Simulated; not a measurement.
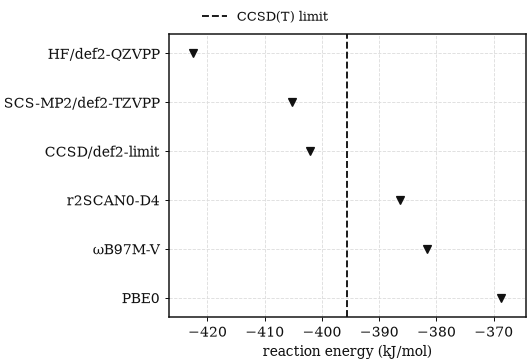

Electronic reaction energy of CH₄FNOSi (OC1(F)N[SiH2]1) → CH₄FNOSi (F[SiH]1NCO1) (SMILES in brackets) at several levels (functionals in def2-TZVPP unless a basis is named), isolated molecules at PBE0-D4 triple-zeta geometries, minima by their frequencies, no zero-point or thermal terms. The line is frozen-core CCSD(T) at the basis limit (MP2 extrapolated from triple and quadruple zeta, plus CCSD(T) less MP2 in a smaller set). No dispersion term is added to PBE0. The distance of SCS-MP2/def2-TZVPP to the limit includes basis error.

> What range do the values span, the line included?

From −422.5 kJ/mol (HF/def2-QZVPP) to −368.7 kJ/mol (PBE0).

> Which level comes closest to the line (CCSD(T) limit), and which misses most?

Closest CCSD/def2-limit (−402.1 kJ/mol), against −395.7 kJ/mol; farthest PBE0 (−368.7 kJ/mol).
